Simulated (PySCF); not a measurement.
# C3H9BrOSi2: what the fields show

Input

```
{"job": {"kind": "uv", "xc": "CAM-B3LYP", "basis": "def2-SVPD", "nstates": 8, "ntriplets": 3}, "charge": 0, "multiplicity": 1}
C      2.393535     0.652039    -0.349061
Si     0.934770    -0.066755     0.605874
C     -0.202751    -1.219493    -0.413384
C     -1.660074    -0.894614    -0.043431
Si    -1.698865     0.934490     0.465442
Br    -2.073095     2.241806    -1.266942
O     -0.151760     1.144656     0.899968
H      2.088783     1.081069    -1.299740
H      2.876715     1.434908     0.226137
H      3.131983    -0.116932    -0.546542
H      1.244590    -0.589331     1.936025
H     -0.055634    -1.020568    -1.478438
H      0.001032    -2.280494    -0.270471
H     -2.340039    -1.152671    -0.856298
H     -1.959316    -1.498273     0.815597
H     -2.537470     1.359108     1.563851
```

Launched as:

```sh
OMP_NUM_THREADS=1 python probes_run.py task.json out
```

Geometry: GFN2-xTB.

Theory: CAM-B3LYP/def2-SVPD, SCF density, gas phase in PySCF.

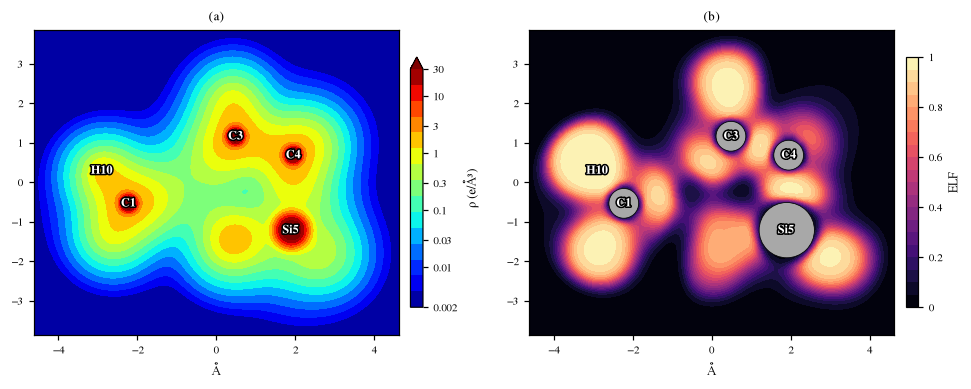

Figure 1. (a) total electron density; (b) ELF on the plane of atoms C3, C4 and Si5. Grey discs cover the atomic cores in the ELF map.

Read the bonding off the picture.

Answer.
- The section cuts through C, Si and H sites.
- C–C (1.54 Å): ρ at the midpoint is about 1.6 e/Å³; the ELF peaks at about 0.95 between the atoms: a covalent bond.
- C–Si (1.90 Å): ρ at the midpoint is about 0.96 e/Å³; the ELF peaks at about 0.95 between the atoms: a covalent bond.
- C–H (1.08 Å): the density is about 1.9 e/Å³ at the midpoint; the ELF climbs to about 1 towards the hydrogen, as it does in any bond to H (a covalent bond by its length).
- The ELF also peaks beside O7, away from the bonds: lone-pair regions.

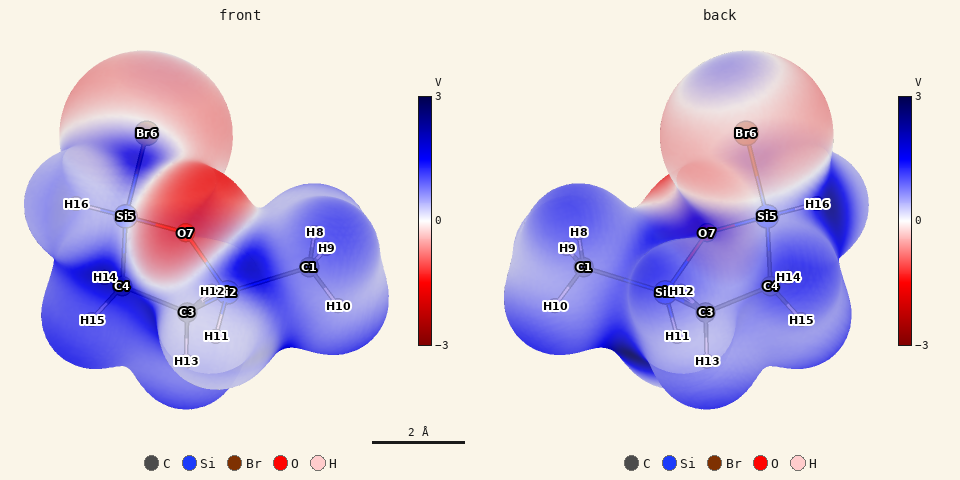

Figure 2. The molecular electrostatic potential painted on the density surface at 0.004 e/bohr³, seen from the front and from behind; the colour scale runs from red (negative) to blue (positive).

Which sites attract a positive test charge, and which a negative one?

Answer. A positive charge is drawn to the negative regions and a negative charge to the positive ones. The most negative region (about −1.4 V) lies over O7, the most positive (about +2.4 V) over Si2 and Si5. Br6 shows a σ-hole: about +0.5 V at the tip opposite its bond, against about −0.5 V on its flanks. O7 is a likely acceptor of a hydrogen bond.

How polar is the molecule by this calculation?

Answer. Its dipole moment is 2.52 D.

Run time: the TDDFT CAM-B3LYP/def2-SVPD run behind this (16 atoms in its input) took 1.7 min on one thread of Arm Neoverse V1, with a peak memory of 1.2 GiB. The host was shared with other jobs, which can slow a run.
